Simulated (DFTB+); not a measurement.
# Run report: InH3, geometry relaxation

System: InH3.
Method: GFN1-xTB, R-SCC, dispersion built in (DFTB+ 25.1).

The geometry comes from this level: GFN2-xTB.

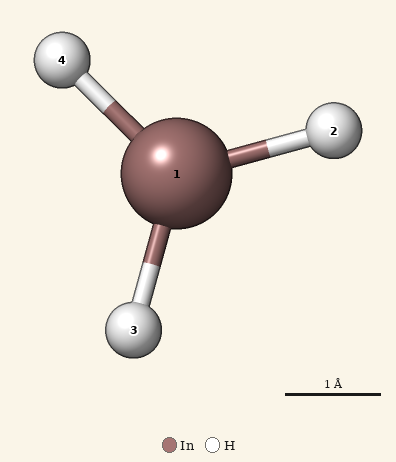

*The input geometry (ball-and-stick view, seen on its broad side; atoms are numbered from 1 in the order of the input). Sticks mark near contacts.*

Bond lengths as drawn: H–In 1.72 Å.

## Key numbers

| quantity | value |
| --- | --- |
| outcome | converged |
| Mermin free energy | −3.126641 hartree |
| basis functions | 15 |
| largest force | 0.003 eV/Å |
| HOMO | −11.68 eV |
| LUMO | −4.30 eV |
| dipole moment | 0.00 D |
| hardware | 1 thread of AMD EPYC (Zen 3), 32 GiB of memory available, shared host |
| peak memory | 0.071 GiB |

Settings noted for this run: gtol.

## Input file (dftb_in.hsd)
```
Geometry = GenFormat {
  4 C
  In H
     1  1      0.000640     -0.000740     -0.000540
     2  2      1.718930     -0.027790      0.013510
     3  2     -0.834510      1.501400     -0.017780
     4  2     -0.885060     -1.472880      0.004810
}

Driver = GeometryOptimisation {
  Optimiser = Rational {}
  MaxSteps = 200
  Convergence {
    GradElem = 0.0001
  }
  AppendGeometries = Yes
}

Hamiltonian = xTB {
  Method = "GFN1-xTB"
  SCCTolerance = 1e-08
  Filling = Fermi {
    Temperature [Kelvin] = 300
  }
}

Analysis {
  PrintForces = Yes
}

Options {
  WriteResultsTag = Yes
}

ParserOptions {
  ParserVersion = 14
}
```

Launch command:
```bash
dftb+ > run.log
```

## Output
```
|  DFTB+ development version (commit: a23bfb2)

Reading input file 'dftb_in.hsd'
Parser version: 14

--------------------------------------------------------------------------------

Processed input in HSD format written to 'dftb_pin.hsd'

Starting initialization...
--------------------------------------------------------------------------------
OpenMP threads:              1
Chosen random seed:          640137533
Current stacksize:           unlimited
Mode:                        Geometry optimisation relaxation
Self consistent charges:     Yes
SCC-tolerance:                 0.100000E-07
Max. scc iterations:                    100
Shell resolved Hubbard:      Yes
Spin polarisation:           No
Nr. of up electrons:             3.000000
Nr. of down electrons:           3.000000
Periodic boundaries:         No
Electronic solver:           Relatively robust
Mixer:                       Broyden mixer
Mixing parameter:                  0.200000
Nr. of chrg. vec. in memory:            100
Max. SCC-cycles:                        100
Max. nr. of geometry steps:             200
tblite library version:      0.3.0
-> parametrization:          GFN1-xTB
-> repulsion:                Yes
-> dispersion:               Yes
-> halogen bonding:          Yes
-> electrostatics:           Yes
   -> isotropic:             Yes
   -> anisotropic:           No
   -> third-order:           Yes
Electronic temperature:              0.950045E-03 H      0.258520E-01 eV
Initial charges:             Set automatically (system chrg:   0.000E+00)
Included shells:            In:  s, p, d
                             H:  s, s2
Extra options:
                             Mulliken analysis
                             Force calculation
Force type                   original

--------------------------------------------------------------------------------

***  Geometry step: 0

 iSCC Total electronic   Diff electronic      SCC error
    1   -0.31365168E+01    0.00000000E+00    0.52204077E+00
    2   -0.31379201E+01   -0.31365168E+01    0.40498849E+00
    3   -0.31398849E+01   -0.14032677E-02    0.10190131E+00
    4   -0.31352220E+01   -0.19648652E-02    0.26969809E+00
    5   -0.31401241E+01    0.46629633E-02    0.23295578E-01
    6   -0.31401533E+01   -0.49021039E-02    0.26766990E-02
    7   -0.31401537E+01   -0.29226880E-04    0.77746980E-04
    8   -0.31401537E+01   -0.36482523E-06    0.82661993E-04
    9   -0.31401537E+01   -0.47237769E-11    0.65773289E-05
   10   -0.31401537E+01   -0.37107251E-09    0.57352310E-06
   11   -0.31401537E+01   -0.16044943E-11    0.58989607E-08

Total Energy:                       -3.1265897388 H          -85.0788 eV
Extrapolated to 0K:                 -3.1265897388 H          -85.0788 eV
Total Mermin free energy:           -3.1265897388 H          -85.0788 eV
Force related energy:               -3.1265897388 H          -85.0788 eV

total energy  -3.1265897E+00 H       energy change -3.1265897E+00 H
gradient norm  3.4007656E-03 H/a0    max. gradient  2.0026652E-03 H/a0
step length    0.0000000E+00 a0      max. step      0.0000000E+00 a0

--------------------------------------------------------------------------------

***  Geometry step: 1

 iSCC Total electronic   Diff electronic      SCC error
    1   -0.31402779E+01    0.00000000E+00    0.47051496E-03
    2   -0.31402779E+01   -0.12427809E-03    0.36713439E-03
    3   -0.31402779E+01   -0.10077637E-08    0.71371389E-04
    4   -0.31402779E+01   -0.46112802E-09    0.57000727E-05
    5   -0.31402779E+01   -0.26687186E-09    0.62207117E-07
    6   -0.31402779E+01   -0.27995384E-11    0.13812618E-08

Total Energy:                       -3.1266006551 H          -85.0791 eV
Extrapolated to 0K:                 -3.1266006551 H          -85.0791 eV
Total Mermin free energy:           -3.1266006551 H          -85.0791 eV
Force related energy:               -3.1266006551 H          -85.0791 eV

total energy  -3.1266007E+00 H       energy change -1.0916314E-05 H
gradient norm  3.0189919E-03 H/a0    max. gradient  1.7817655E-03 H/a0
step length    3.4007656E-03 a0      max. step      2.0026652E-03 a0

--------------------------------------------------------------------------------

***  Geometry step: 2

 iSCC Total electronic   Diff electronic      SCC error
    1   -0.31412466E+01    0.00000000E+00    0.37102973E-02
    2   -0.31412467E+01   -0.96870530E-03    0.28950784E-02
    3   -0.31412467E+01   -0.52178773E-07    0.53930922E-03
    4   -0.31412467E+01   -0.25031597E-07    0.39473091E-04
    5   -0.31412467E+01   -0.13995031E-07    0.13236258E-04
    6   -0.31412467E+01   -0.11954215E-09    0.10229546E-07
    7   -0.31412467E+01   -0.15013324E-10    0.18833283E-08

Total Energy:                       -3.1266405528 H          -85.0802 eV
Extrapolated to 0K:                 -3.1266405528 H          -85.0802 eV
Total Mermin free energy:           -3.1266405528 H          -85.0802 eV
Force related energy:               -3.1266405528 H          -85.0802 eV

total energy  -3.1266406E+00 H       energy change -3.9897716E-05 H
gradient norm  2.6012058E-04 H/a0    max. gradient  1.6613949E-04 H/a0
step length    2.6888448E-02 a0      max. step      1.5869609E-02 a0

--------------------------------------------------------------------------------

***  Geometry step: 3

 iSCC Total electronic   Diff electronic      SCC error
    1   -0.31412443E+01    0.00000000E+00    0.84127287E-04
    2   -0.31412443E+01    0.24176042E-05    0.52729397E-04
    3   -0.31412443E+01   -0.54308558E-09    0.31922075E-05
    4   -0.31412443E+01   -0.34096592E-09    0.12445279E-06
    5   -0.31412443E+01   -0.89706020E-13    0.46239907E-08

Total Energy:                       -3.1266406119 H          -85.0802 eV
Extrapolated to 0K:                 -3.1266406119 H          -85.0802 eV
Total Mermin free energy:           -3.1266406119 H          -85.0802 eV
Force related energy:               -3.1266406119 H          -85.0802 eV

total energy  -3.1266406E+00 H       energy change -5.9066661E-08 H
gradient norm  1.9560026E-04 H/a0    max. gradient  1.3097315E-04 H/a0
step length    2.6012058E-04 a0      max. step      1.6613949E-04 a0

--------------------------------------------------------------------------------

***  Geometry step: 4

 iSCC Total electronic   Diff electronic      SCC error
    1   -0.31412342E+01    0.00000000E+00    0.23150279E-03
    2   -0.31412342E+01    0.10166157E-04    0.14519130E-03
    3   -0.31412342E+01   -0.40742325E-08    0.13270525E-04
    4   -0.31412342E+01   -0.25575364E-08    0.52315643E-06
    5   -0.31412342E+01   -0.10182966E-11    0.48940389E-07
    6   -0.31412342E+01   -0.26201263E-13    0.14997452E-08

Total Energy:                       -3.1266406967 H          -85.0802 eV
Extrapolated to 0K:                 -3.1266406967 H          -85.0802 eV
Total Mermin free energy:           -3.1266406967 H          -85.0802 eV
Force related energy:               -3.1266406967 H          -85.0802 eV

total energy  -3.1266407E+00 H       energy change -8.4802954E-08 H
gradient norm  8.7671632E-05 H/a0    max. gradient  4.5904512E-05 H/a0
step length    7.9426958E-04 a0      max. step      5.8652907E-04 a0

Geometry converged

--------------------------------------------------------------------------------
--------------------------------------------------------------------------------
SCC                                    +       0.02 ( 73.7%)       0.06 ( 89.2%)
--------------------------------------------------------------------------------
Missing                                +       0.01 ( 26.3%)       0.01 ( 10.8%)
Total                                  =       0.03 (100.0%)       0.06 (100.0%)
--------------------------------------------------------------------------------
```

## File detailed.out
```
Fermi distribution function

Geometry optimization step: 4

********************************************************************************
 iSCC Total electronic   Diff electronic      SCC error
    6   -0.31412342E+01   -0.26201263E-13    0.14997452E-08
********************************************************************************

 Total charge:     0.00000000

 Atomic gross charges (e)
 Atom           Charge
    1       0.32113064
    2      -0.10694395
    3      -0.10716680
    4      -0.10701989

Nr. of electrons (up):      6.00000000
Atom populations (up)
 Atom       Population
    1       2.67886936
    2       1.10694395
    3       1.10716680
    4       1.10701989

l-shell populations (up)
 Atom Sh.   l       Population
    1   1   0       1.53160762
    1   2   1       1.12211086
    1   3   2       0.02515089
    2   1   0       1.10403935
    2   2   0       0.00290460
    3   1   0       1.10426275
    3   2   0       0.00290405
    4   1   0       1.10411482
    4   2   0       0.00290507

Orbital populations (up)
 Atom Sh.   l   m       Population  Label
    1   1   0   0       1.53160762  s
    1   2   1  -1       0.56095673  p_y
    1   2   1   0       0.00006611  p_z
    1   2   1   1       0.56108802  p_x
    1   3   2  -2      -0.00057165  d_xy
    1   3   2  -1       0.00000150  d_yz
    1   3   2   0       0.00000134  d_z2
    1   3   2   1       0.01283511  d_xz
    1   3   2   2       0.01288460  d_x2-y2
    2   1   0   0       1.10403935  s
    2   2   0   0       0.00290460  s2
    3   1   0   0       1.10426275  s
    3   2   0   0       0.00290405  s2
    4   1   0   0       1.10411482  s
    4   2   0   0       0.00290507  s2

Fermi level:                        -0.2936720313 H           -7.9912 eV
Band energy:                        -3.0328758813 H          -82.5288 eV
TS:                                  0.0000000000 H            0.0000 eV
Band free energy (E-TS):            -3.0328758813 H          -82.5288 eV
Extrapolated E(0K):                 -3.0328758813 H          -82.5288 eV
Input / Output electrons (q):      6.0000000000      6.0000000000

Energy H0:                          -3.1454195041 H          -85.5912 eV
Energy SCC:                          0.0041853449 H            0.1139 eV
Total Electronic energy:            -3.1412341592 H          -85.4773 eV
Repulsive energy:                    0.0150443256 H            0.4094 eV
Halogen correction energy:           0.0000000000 H            0.0000 eV
Total energy:                       -3.1266406967 H          -85.0802 eV
Extrapolated to 0:                  -3.1266406967 H          -85.0802 eV
Total Mermin free energy:           -3.1266406967 H          -85.0802 eV
Force related energy:               -3.1266406967 H          -85.0802 eV

Non-constrained calculation

SCC converged

Full geometry written in geo_end.{xyz|gen}

Total Forces
    1     -0.000027312474      0.000039291653      0.000020871110
    2     -0.000006049944     -0.000026923069     -0.000006966834
    3      0.000005158841      0.000033535928     -0.000007348183
    4      0.000028203578     -0.000045904512     -0.000006556093

Maximal derivative component:        0.459045E-04 au

Dipole moment:    0.00141411   -0.00117726   -0.00048958 au
Dipole moment:    0.00359431   -0.00299230   -0.00124439 Debye

Geometry converged
```

## Trajectory as extended XYZ (Å, eV, eV/Å), 5 frames, from step=0 to step=4
```
4
Properties=species:S:1:pos:R:3 step=0 energy=-85.07884
In    0.0006   -0.0007   -0.0005
H     1.7189   -0.0278    0.0135
H    -0.8345    1.5014   -0.0178
H    -0.8851   -1.4729    0.0048
4
Properties=species:S:1:pos:R:3 step=1 energy=-85.07914
In    0.0006   -0.0006   -0.0005
H     1.7179   -0.0278    0.0135
H    -0.8340    1.5005   -0.0178
H    -0.8845   -1.4721    0.0048
4
Properties=species:S:1:pos:R:3 step=2 energy=-85.08022
In    0.0005    0.0000   -0.0003
H     1.7095   -0.0279    0.0134
H    -0.8298    1.4933   -0.0178
H    -0.8801   -1.4654    0.0047
4
Properties=species:S:1:pos:R:3 step=3 energy=-85.08022
In    0.0005   -0.0001   -0.0003
H     1.7095   -0.0279    0.0134
H    -0.8299    1.4934   -0.0178
H    -0.8801   -1.4654    0.0047
4
Properties=species:S:1:pos:R:3 step=4 energy=-85.08023
In    0.0004   -0.0003   -0.0002
H     1.7095   -0.0279    0.0133
H    -0.8299    1.4937   -0.0178
H    -0.8800   -1.4654    0.0047
```

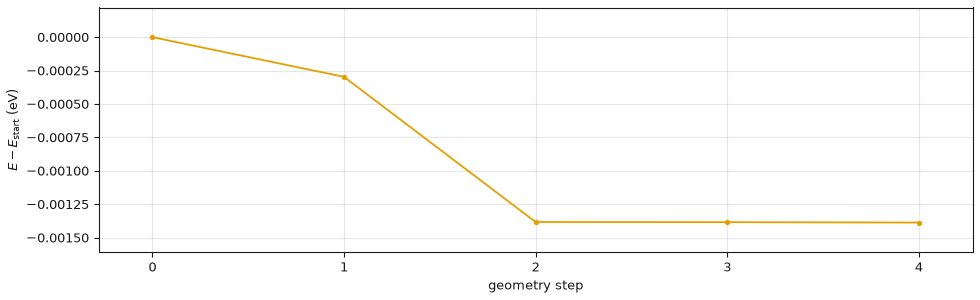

*Progress of the relaxation, step by step (steps are counted from 0).*

Over 4 geometry steps the energy falls by 0.001 eV. The largest moves after the best rigid fit, 0.009 Å, are those of H2, H3 and H4. Largest moves by element: H 0.009 Å, In 0.001 Å. Among the contacts that change: In1–H2 1.719 → 1.709 Å. (Atoms are counted from 1 in the order of the input.)

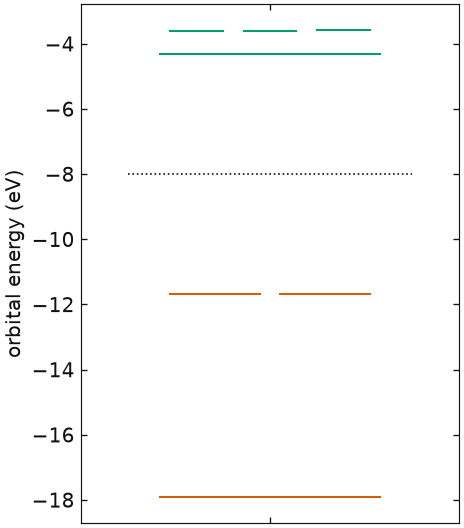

*Orbital energies near the frontier; the dotted line parts filled from empty levels, and levels within 0.02 eV of each other stand side by side.*

Highest filled −11.68 eV, lowest empty −4.30 eV, 7.38 eV apart.

The DFTB+ run behind this (4 atoms in its input) took 0.1 s of wall time on one thread of AMD EPYC 7R43 (Zen 3). The machine was shared, so the time is rough.
